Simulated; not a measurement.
# antimonene bilayer, AA': dipole of the cell against applied field, fitted and tested on a withheld row

System: antimonene bilayer, AA', 4 Sb in the cell. Cell as run: a = 4.066, b = 4.066, c = 25.346 Å, angles 90.0, 90.0, 120.0°, 4 atoms. From the study “Antimonene bilayer (AA') in a perpendicular field”.

Method: plane-wave DFT, PBE-D3(BJ), built-in PAW; response to a field along the normal, atoms held. The program's warnings: xc potential rough in thin density. Semilocal functionals give gaps that are too small, and excitons are not included. Spin-orbit coupling is left out, which matters for the bands of elements this heavy.

The table, with one value held back:

```
applied field (V/Å)  dipole of the cell (e·Å)
               -0.4                   -0.2959
               -0.3                   -0.2216
               -0.2                   -0.1476
               -0.1                   -0.0738
              -0.05                   -0.0369
                  0                    0.0000
               0.05                    0.0369
                0.1                    0.0738
                0.2                    0.1476
                0.3                    0.2216
                0.4                         ?
```

What dipole of the cell should the row at applied field = 0.4 V/Å hold? Fit a suitable law to the other rows.

**Law.** In a weak field the induced dipole is proportional to the field, so the points should lie on a straight line whose intercept is the permanent dipole. In symbols, p = c0 + c1 F, with dipole of the cell in e·Å.

**Fit.** Least squares on 10 rows: the means are -0.04 for F and -0.02959 for the value; the sums about the means are Sxx = 0.429 and Sxy = 0.316974. So c1 = Sxy/Sxx = 0.738867 and c0 = -0.02959 − c1 × (-0.04) = -3.5315e-5.

```
applied field (V/Å)  computed       fit  computed − fit
               -0.4   -0.2959  -0.29558        -0.00032
               -0.3   -0.2216  -0.22170         0.00010
               -0.2   -0.1476  -0.14781         0.00021
               -0.1   -0.0738  -0.07392         0.00012
              -0.05   -0.0369  -0.03698         0.00008
                  0    0.0000  -0.00004         0.00004
               0.05    0.0369   0.03691        -0.00001
                0.1    0.0738   0.07385        -0.00005
                0.2    0.1476   0.14774        -0.00014
                0.3    0.2216   0.22162        -0.00002
```

The slope, 0.739 e Å²/V, is the response of the cell; times 14.40 eV Å it is a polarisability volume α of 10.6 Å³. Over the cell's area of 14.32 Å², 4πα/A = 9.34 Å, which in a slab model is d (1 − 1/ε).

**Prediction.** At applied field = 0.4 V/Å the law predicts 0.29551 e·Å. The computed value is 0.2959 e·Å, 0.00039 above the prediction (0.1 % of it). The row lies beyond the fitted rows, so this is an extrapolation. The miss is 2.8 times the rms residual of the fit, 0.00014.

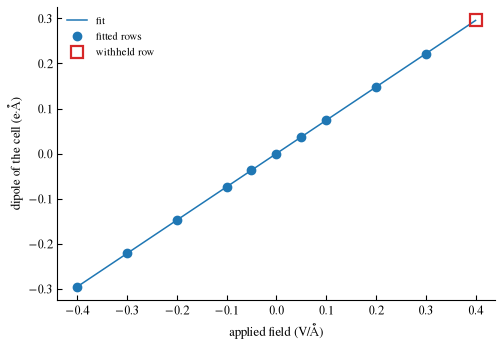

The rows, the fitted law and the withheld row.

Measured cost of this study's runs, whether or not they are used above (PBE-D3(BJ), Sb, 4 atoms, k-mesh 12×12×1, cutoff 420 eV), all on 4 threads of AMD EPYC 9R14 (Zen 4), shared host:

| run | runs | wall time |
| --- | --- | --- |
| SCF, bands and DOS | 1 | 7.8 s |
| SCF and bands | 10 | 7.5 to 8.7 s each |

[Logs are printed without paths, hosts, clocks, repeated set-up lines and the standing remarks that a program may print on its own settings, such as how far it seeks lower states.]

[Hosts, paths, dates, database ids (printed as entryN), source tags and the programs' standing remarks are cut or masked in the printed files.]

[Maps of the electrostatic potential energy from the program leave out the sawtooth potential of an applied field or a dipole correction, so their vacuum need not be flat; planar profiles and work functions include it.]
